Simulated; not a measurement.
Geometry relaxation, with input and output: C$_{2}$H$_{2}$Cl$_{2}$Si

The run: geometry relaxation of C$_{2}$H$_{2}$Cl$_{2}$Si, SMILES C#C[SiH](Cl)Cl. Method and program: PBE/def2-SVP, RKS.

The geometry comes from this level: PBE0-D4/def2-TZVP. Figures and captions count atoms from 1; the log counts them from 0 in places.

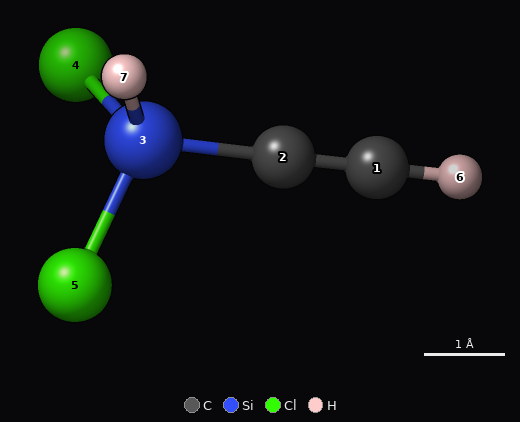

The starting structure (ball-and-stick view, seen at a tilt; atoms are numbered from 1 in the order of the input). Bond lengths as drawn: Cl–Si 2.04 Å, C–C 1.21 Å, C–H 1.07 Å, C–Si 1.81 Å and H–Si 1.47 Å.

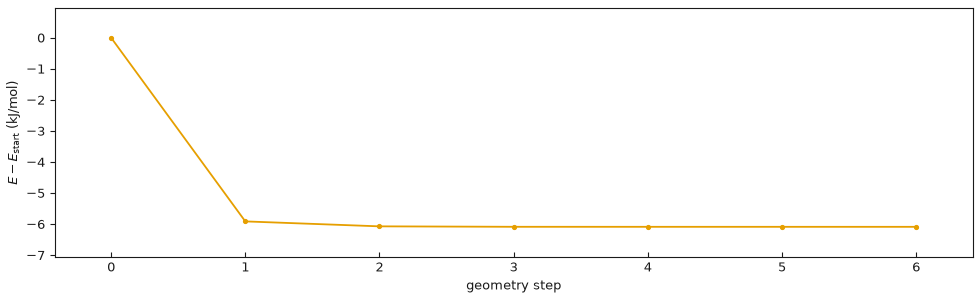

Progress of the relaxation, step by step (the first geometry is step 0 here and step 1 in the log).

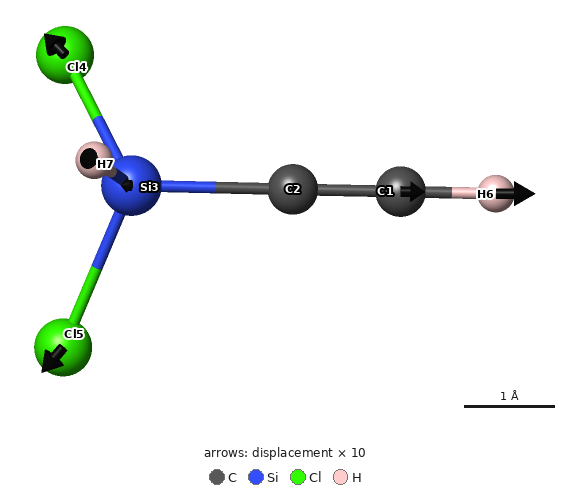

The starting structure with the displacements as black arrows, magnified 10 times (ball-and-stick view, seen at a tilt). The two geometries are laid on each other by the best rigid fit. Over 6 geometry steps the energy falls by 6.09 kJ/mol. The largest force component goes from 1.8 to 0.00039 eV/Å. The atom that moves furthest after the best rigid fit is H6 (0.044 Å). Largest moves by element: H 0.044 Å, Cl 0.038 Å, C 0.028 Å, Si 0.013 Å. Among the contacts that change: Si3–Cl4 2.037 → 2.070 Å, C1–C2 1.205 → 1.228 Å, Si3–H7 1.472 → 1.491 Å, C2–Si3 1.807 → 1.825 Å. (Atoms are counted from 1 in the order of the input.)

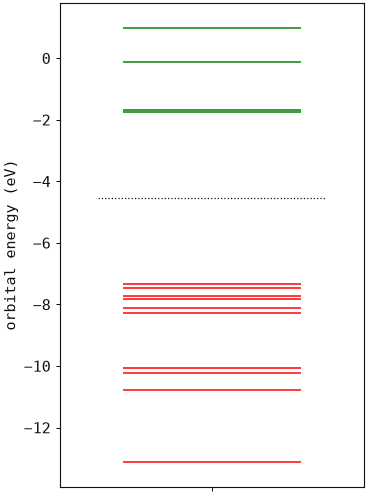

Orbital energies near the frontier; the dotted line parts filled from empty levels, and levels within 0.02 eV of each other stand side by side. Highest filled −7.34 eV, lowest empty −1.75 eV, 5.59 eV apart.

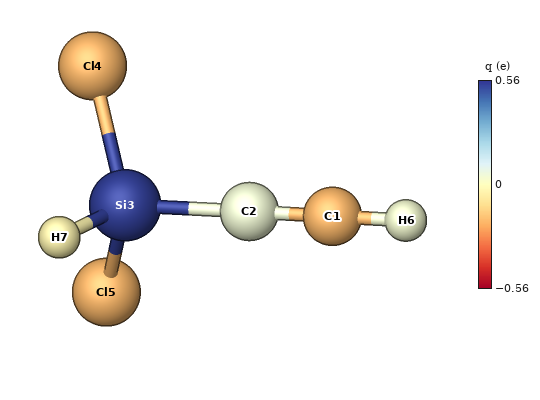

Mulliken charges, as the colour of each atom (ball-and-stick view, seen at a tilt; atoms are numbered from 1 in the order of the input). By element: C −0.20 to +0.05, Si +0.54, Cl −0.20 and H −0.03 to +0.04 e.

The input and output of the run follow.

**The input**
```yaml
crystal:
  periodic: [false, false, false]
  atoms:
    - symbol: C
      position_ang: [0.222100, -0.669300, 1.881600]
    - symbol: C
      position_ang: [0.127700, -0.285200, 0.743200]
    - symbol: Si
      position_ang: [0.012700, 0.282700, -0.968900]
    - symbol: Cl
      position_ang: [-1.510600, -0.698400, -1.899200]
    - symbol: Cl
      position_ang: [-0.353700, 2.286200, -0.986900]
    - symbol: H
      position_ang: [0.302500, -1.008200, 2.889500]
    - symbol: H
      position_ang: [1.260700, 0.024000, -1.705100]
basis:
  gaussian: {orbitals: def2-SVP}
hamiltonian: {xc: pbe}
relax: {f_tol: 0.002}
output: {orbitals: {seedname: orbitals}}
```

Launch command:
```bash
dft run input.yaml --threads 1 --pin off --max-ram 3480MiB --events-out events.jsonl --progress --plain --runs-dir runs
```

**Log**
```
The last accepted step is kept in runs//last_step.txt (removed where the run ends without a failure and the disk answers)
Functional definition: PBE
  name "PBE"
  parameter kappa = 0.804
  parameter beta = 0.06672455060314922
  exchange = pbe_x(kappa = kappa, mu = beta*pi^2/3)
  correlation = pbe_c(beta = beta)
1018 factors; their error is unknown
mean field evaluation 1: about -34995.9362 eV, gradient 4.3e1 eV
mean field evaluation 2: about -34987.6945 eV, gradient 6.8e1 eV
mean field evaluation 4: about -35000.7337 eV, gradient 1.6e1 eV
mean field evaluation 8: about -35001.3468 eV, gradient 1.0e-1 eV
mean field evaluation 16: about -35001.2834 eV, gradient 7.6e-5 eV
mean field -35001.28340454 eV, -1286.2734403948 hartree, gradient 7.6e-5 eV, S^2 0.000000; 0 other end points of the search recorded, 0 dependent functions left out
the calculation of the forces begins
reference -35001.28343546 eV, -1286.2734415310 hartree; 31, 31 occupied and 61, 61 virtual orbitals, 1018 factors
relax step   1: F+E_penalty+E_count = -35001.28340454 eV  Δ(F+E_penalty+E_count) = +0.000e0 eV  max|allowed force component| = 1.842e0 eV/Å  Δτ_max = 0.0000 Å  (26 SCF iters, accepted)
these checks for a lower state are left out or cut short: starts, cluster_reference, orbital_swaps, neighbouring_geometries, increment
1018 factors; their error is unknown
mean field -35001.34467843 eV, -1286.2756921687 hartree, gradient 1.4e-5 eV, S^2 0.000000; 0 other end points of the search recorded, 0 dependent functions left out
the calculation of the forces begins
reference -35001.34470960 eV, -1286.2756933144 hartree; 31, 31 occupied and 61, 61 virtual orbitals, 1018 factors
relax step   2: F+E_penalty+E_count = -35001.34467843 eV  Δ(F+E_penalty+E_count) = -6.127e-2 eV  max|allowed force component| = 1.575e-1 eV/Å  Δτ_max = 0.0428 Å  (29 SCF iters, accepted)
these checks for a lower state are left out or cut short: starts, cluster_reference, orbital_swaps, neighbouring_geometries, increment
1018 factors; their error is unknown
mean field -35001.34633026 eV, -1286.2757528725 hartree, gradient 2.7e-5 eV, S^2 0.000000; 0 other end points of the search recorded, 0 dependent functions left out
the calculation of the forces begins
reference -35001.34636146 eV, -1286.2757540190 hartree; 31, 31 occupied and 61, 61 virtual orbitals, 1018 factors
relax step   3: F+E_penalty+E_count = -35001.34633026 eV  Δ(F+E_penalty+E_count) = -1.652e-3 eV  max|allowed force component| = 6.942e-2 eV/Å  Δτ_max = 0.0109 Å  (28 SCF iters, accepted)
these checks for a lower state are left out or cut short: starts, cluster_reference, orbital_swaps, neighbouring_geometries, increment
1018 factors; their error is unknown
mean field evaluation 32: about -35001.4109 eV, gradient 2.3e-1 eV
mean field -35001.34648066 eV, -1286.2757583996 hartree, gradient 7.4e-6 eV, S^2 0.000000; 0 other end points of the search recorded, 0 dependent functions left out
the calculation of the forces begins
reference -35001.34651186 eV, -1286.2757595462 hartree; 31, 31 occupied and 61, 61 virtual orbitals, 1018 factors
relax step   4: F+E_penalty+E_count = -35001.34648066 eV  Δ(F+E_penalty+E_count) = -1.504e-4 eV  max|allowed force component| = 1.440e-2 eV/Å  Δτ_max = 0.0026 Å  (22 SCF iters, accepted)
these checks for a lower state are left out or cut short: starts, cluster_reference, orbital_swaps, neighbouring_geometries, increment
1018 factors; their error is unknown
mean field -35001.34648692 eV, -1286.2757586295 hartree, gradient 2.5e-5 eV, S^2 0.000000; 0 other end points of the search recorded, 0 dependent functions left out
the calculation of the forces begins
reference -35001.34651812 eV, -1286.2757597761 hartree; 31, 31 occupied and 61, 61 virtual orbitals, 1018 factors
relax step   5: F+E_penalty+E_count = -35001.34648692 eV  Δ(F+E_penalty+E_count) = -6.256e-6 eV  max|allowed force component| = 3.093e-3 eV/Å  Δτ_max = 0.0006 Å  (19 SCF iters, accepted)
these checks for a lower state are left out or cut short: starts, cluster_reference, orbital_swaps, neighbouring_geometries, increment
1018 factors; their error is unknown
mean field -35001.34648889 eV, -1286.2757587020 hartree, gradient 4.0e-5 eV, S^2 0.000000; 0 other end points of the search recorded, 0 dependent functions left out
the calculation of the forces begins
reference -35001.34652009 eV, -1286.2757598486 hartree; 31, 31 occupied and 61, 61 virtual orbitals, 1018 factors
relax step   6: F+E_penalty+E_count = -35001.34648889 eV  Δ(F+E_penalty+E_count) = -1.973e-6 eV  max|allowed force component| = 2.110e-3 eV/Å  Δτ_max = 0.0007 Å  (19 SCF iters, accepted)
these checks for a lower state are left out or cut short: starts, cluster_reference, orbital_swaps, neighbouring_geometries, increment
1018 factors; their error is unknown
mean field -35001.34649069 eV, -1286.2757587682 hartree, gradient 5.5e-5 eV, S^2 0.000000; 0 other end points of the search recorded, 0 dependent functions left out
the calculation of the forces begins
reference -35001.34652189 eV, -1286.2757599148 hartree; 31, 31 occupied and 61, 61 virtual orbitals, 1018 factors
relax step   7: F+E_penalty+E_count = -35001.34649069 eV  Δ(F+E_penalty+E_count) = -1.802e-6 eV  max|allowed force component| = 3.887e-4 eV/Å  Δτ_max = 0.0011 Å  (18 SCF iters, accepted)
1018 factors; their error is unknown
mean field evaluation 64: about -35001.3465 eV, gradient 1.3e-3 eV
mean field -35001.34649069 eV, -1286.2757587682 hartree, gradient 5.5e-5 eV, S^2 0.000000; 1 other end points of the search recorded, 0 dependent functions left out
the calculation of the forces begins
reference -35001.34652189 eV, -1286.2757599148 hartree; 31, 31 occupied and 61, 61 virtual orbitals, 1018 factors
Total energy: -35001.34652189 eV, -1286.2757599148 hartree
Atom 0 at     0.225042    -0.678416     1.907566 Å, force     0.000389    -0.000258     0.000295 eV/Å
Atom 1 at     0.126369    -0.285779     0.747736 Å, force    -0.000387     0.000259    -0.000312 eV/Å
Atom 2 at     0.014520     0.285962    -0.981606 Å, force     0.000068    -0.000035    -0.000119 eV/Å
Atom 3 at    -1.534452    -0.711100    -1.925884 Å, force    -0.000092    -0.000021     0.000035 eV/Å
Atom 4 at    -0.358821     2.321990    -0.999163 Å, force    -0.000053     0.000063     0.000064 eV/Å
Atom 5 at     0.308659    -1.023491     2.930813 Å, force    -0.000096     0.000065    -0.000047 eV/Å
Atom 6 at     1.280083     0.022635    -1.725261 Å, force     0.000171    -0.000073     0.000084 eV/Å
Dipole moment:     0.201302    -0.163433     0.279530 e Å
```

**Trajectory as extended XYZ (Å, eV, eV/Å), 7 frames, from step=1 to step=7**
```
7
Properties=species:S:1:pos:R:3:forces:R:3 step=1 energy=-35001.28341
C     0.2221   -0.6693    1.8816    0.1424  -0.5670   1.6755
C     0.1277   -0.2852    0.7432   -0.1553   0.6231  -1.8423
Si    0.0127    0.2827   -0.9689    0.2641  -0.1176   0.0508
Cl   -1.5106   -0.6984   -1.8992   -0.5146  -0.3425  -0.3143
Cl   -0.3537    2.2862   -0.9869   -0.1167   0.6830  -0.0006
H     0.3025   -1.0082    2.8895    0.0499  -0.2060   0.6113
H     1.2607    0.0240   -1.7051    0.3303  -0.0729  -0.1803
7
Properties=species:S:1:pos:R:3:forces:R:3 step=2 energy=-35001.34468
C     0.2256   -0.6774    1.9037   -0.0113   0.0522  -0.1575
C     0.1293   -0.2858    0.7432   -0.0143  -0.0401   0.1507
Si    0.0136    0.2855   -0.9791   -0.1248   0.0841  -0.1171
Cl   -1.5362   -0.7200   -1.9258    0.0702   0.0677   0.0454
Cl   -0.3546    2.3283   -0.9940    0.0023  -0.1072  -0.0081
H     0.3071   -1.0204    2.9236    0.0141  -0.0501   0.1461
H     1.2767    0.0215   -1.7173    0.0637  -0.0066  -0.0594
7
Properties=species:S:1:pos:R:3:forces:R:3 step=3 energy=-35001.34633
C     0.2248   -0.6783    1.9076    0.0005   0.0095  -0.0327
C     0.1292   -0.2868    0.7469    0.0037  -0.0222   0.0694
Si    0.0171    0.2844   -0.9799   -0.0459   0.0371  -0.0636
Cl   -1.5353   -0.7091   -1.9251    0.0172  -0.0004   0.0111
Cl   -0.3608    2.3209   -0.9990    0.0112  -0.0160   0.0063
H     0.3064   -1.0225    2.9310    0.0004  -0.0034   0.0105
H     1.2801    0.0232   -1.7272    0.0129  -0.0047  -0.0010
7
Properties=species:S:1:pos:R:3:forces:R:3 step=4 energy=-35001.34648
C     0.2247   -0.6782    1.9075    0.0031  -0.0031   0.0053
C     0.1283   -0.2865    0.7472   -0.0024  -0.0014   0.0088
Si    0.0153    0.2855   -0.9814   -0.0036   0.0057  -0.0144
Cl   -1.5346   -0.7111   -1.9250    0.0018  -0.0002   0.0014
Cl   -0.3591    2.3216   -0.9981    0.0012  -0.0017   0.0009
H     0.3070   -1.0227    2.9311   -0.0005   0.0014  -0.0038
H     1.2799    0.0233   -1.7271    0.0004  -0.0007   0.0018
7
Properties=species:S:1:pos:R:3:forces:R:3 step=5 energy=-35001.34649
C     0.2247   -0.6783    1.9076    0.0025  -0.0012   0.0002
C     0.1279   -0.2864    0.7473   -0.0031   0.0015   0.0002
Si    0.0149    0.2858   -0.9818    0.0011  -0.0005   0.0000
Cl   -1.5346   -0.7113   -1.9251    0.0000   0.0001  -0.0002
Cl   -0.3589    2.3218   -0.9981    0.0000   0.0001  -0.0003
H     0.3073   -1.0229    2.9311   -0.0002   0.0002  -0.0002
H     1.2800    0.0231   -1.7266   -0.0002   0.0000   0.0004
7
Properties=species:S:1:pos:R:3:forces:R:3 step=6 energy=-35001.34649
C     0.2248   -0.6783    1.9076    0.0021  -0.0011   0.0002
C     0.1273   -0.2862    0.7475   -0.0017   0.0009  -0.0002
Si    0.0148    0.2858   -0.9817    0.0003  -0.0001   0.0001
Cl   -1.5345   -0.7113   -1.9254    0.0000   0.0000  -0.0002
Cl   -0.3589    2.3218   -0.9985    0.0000   0.0001  -0.0003
H     0.3078   -1.0231    2.9310   -0.0005   0.0003  -0.0002
H     1.2800    0.0230   -1.7263   -0.0002  -0.0001   0.0008
7
Properties=species:S:1:pos:R:3:forces:R:3 step=7 energy=-35001.34649
C     0.2250   -0.6784    1.9076    0.0004  -0.0003   0.0003
C     0.1264   -0.2858    0.7477   -0.0004   0.0003  -0.0003
Si    0.0145    0.2860   -0.9816    0.0001   0.0000  -0.0001
Cl   -1.5345   -0.7111   -1.9259   -0.0001   0.0000   0.0000
Cl   -0.3588    2.3220   -0.9992   -0.0001   0.0001   0.0001
H     0.3087   -1.0235    2.9308   -0.0001   0.0001   0.0000
H     1.2801    0.0226   -1.7253    0.0002  -0.0001   0.0001
```

**Key numbers**

```json
{"quantity": "outcome", "value": "converged"}
{"quantity": "total energy", "value": "−1286.275760 hartree"}
{"quantity": "basis functions", "value": "92"}
{"quantity": "largest force", "value": "0.001 eV/Å"}
{"quantity": "SCF solution under orbital rotations", "value": "stable"}
{"quantity": "HOMO", "value": "−7.34 eV"}
{"quantity": "LUMO", "value": "−1.75 eV"}
{"quantity": "dipole moment", "value": "1.83 D"}
{"quantity": "hardware", "value": "1 thread of Arm Neoverse V2, 24 GiB of memory available, shared host"}
{"quantity": "wall time", "value": "18 s"}
{"quantity": "peak memory", "value": "0.13 GiB"}
```
